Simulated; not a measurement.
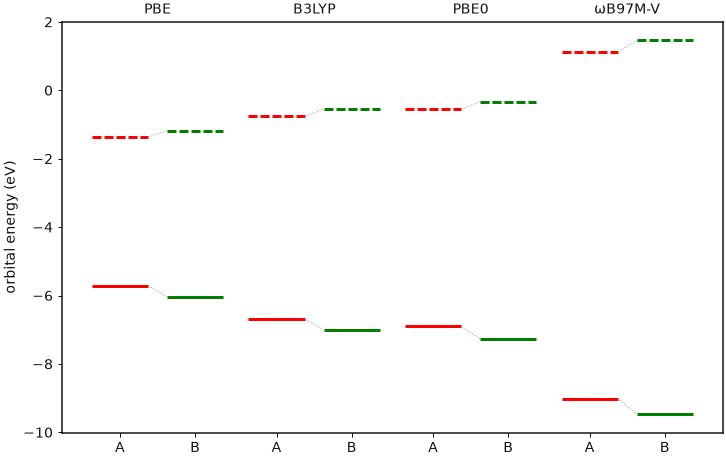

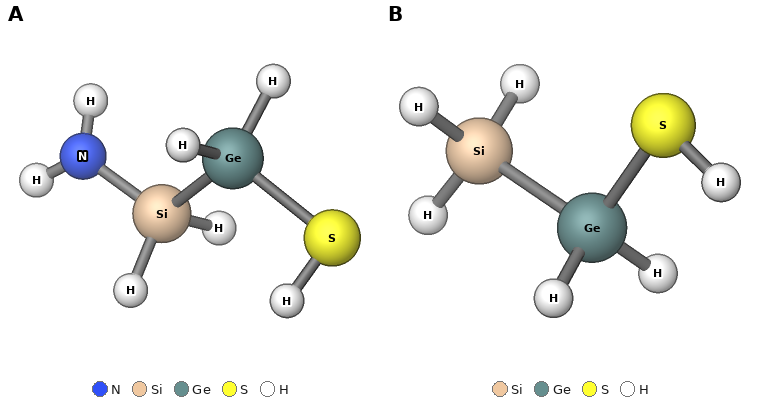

One change: A, GeSiNH₇S (SMILES N[SiH2][GeH2][SH]), becomes B, GeSiH₆S (SMILES [SiH3][GeH2][SH]). NH₂ on Si is replaced by H. HOMO (solid) and LUMO (dashed) computed in def2-TZVPP at PBE0-D4/def2-TZVP geometries, both minima by their frequencies, gas phase. Empty levels above zero depend strongly on the basis.

What does the change do to HOMO and LUMO?

Answer. PBE: the HOMO falls by 0.32 eV, the LUMO rises by 0.18 eV, and the separation goes from 4.36 to 4.86 eV. B3LYP: the HOMO falls by 0.34 eV, the LUMO rises by 0.22 eV, and the separation goes from 5.91 to 6.47 eV. PBE0: the HOMO falls by 0.37 eV, the LUMO rises by 0.22 eV, and the separation goes from 6.35 to 6.94 eV. ωB97M-V: the HOMO falls by 0.45 eV, the LUMO rises by 0.34 eV, and the separation goes from 10.13 to 10.92 eV.

Do the functionals agree on the effect?

Answer. They agree on the direction for both levels; the HOMO shift lies between −0.45 and −0.32 eV and the LUMO shift between 0.18 and 0.34 eV, while the separations themselves differ by up to 6.1 eV between functionals.

Known limits of this run: one conformer of each flexible molecule.
